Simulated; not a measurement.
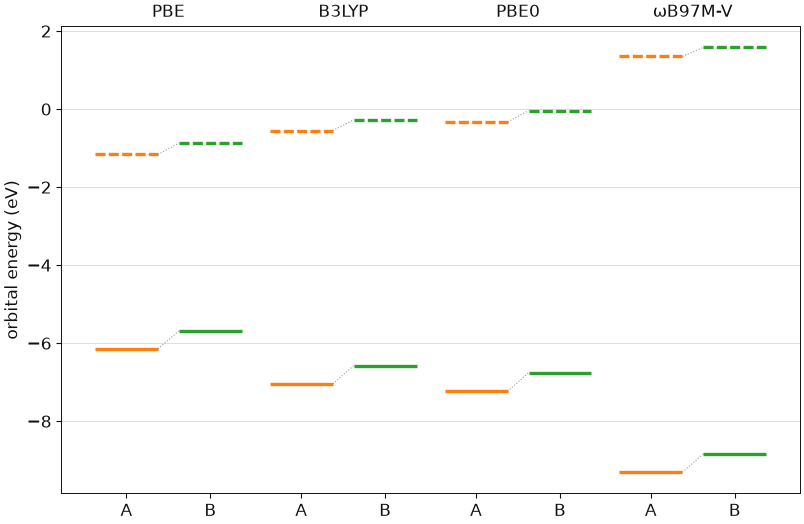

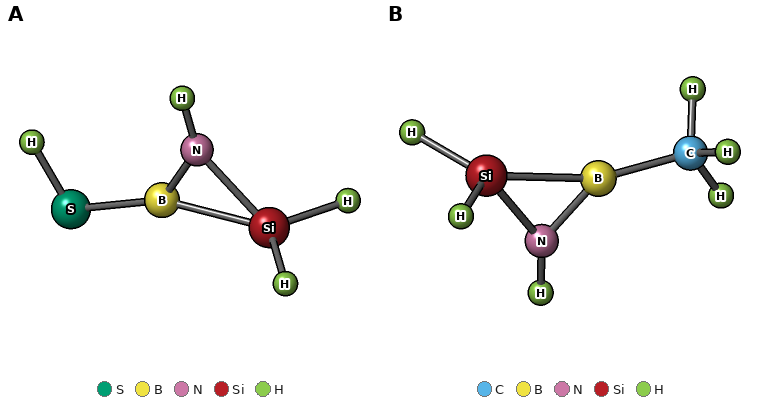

One change: A, BSiNH₄S (SMILES SB1N[SiH2]1), becomes B, CH₆BNSi (SMILES CB1N[SiH2]1). SH on B is replaced by CH₃. HOMO (solid) and LUMO (dashed) computed in def2-TZVPP at PBE0-D4/def2-TZVP geometries, both minima by their frequencies, gas phase. Empty levels above zero depend strongly on the basis.

> What does the change do to HOMO and LUMO?

PBE: the HOMO rises by 0.46 eV, the LUMO rises by 0.29 eV, and the separation goes from 4.98 to 4.81 eV. B3LYP: the HOMO rises by 0.46 eV, the LUMO rises by 0.28 eV, and the separation goes from 6.49 to 6.30 eV. PBE0: the HOMO rises by 0.48 eV, the LUMO rises by 0.29 eV, and the separation goes from 6.91 to 6.72 eV. ωB97M-V: the HOMO rises by 0.47 eV, the LUMO rises by 0.23 eV, and the separation goes from 10.66 to 10.42 eV.

> Do the functionals agree on the effect?

They agree on the direction for both levels; the HOMO shift lies between 0.46 and 0.48 eV and the LUMO shift between 0.23 and 0.29 eV, while the separations themselves differ by up to 5.7 eV between functionals.
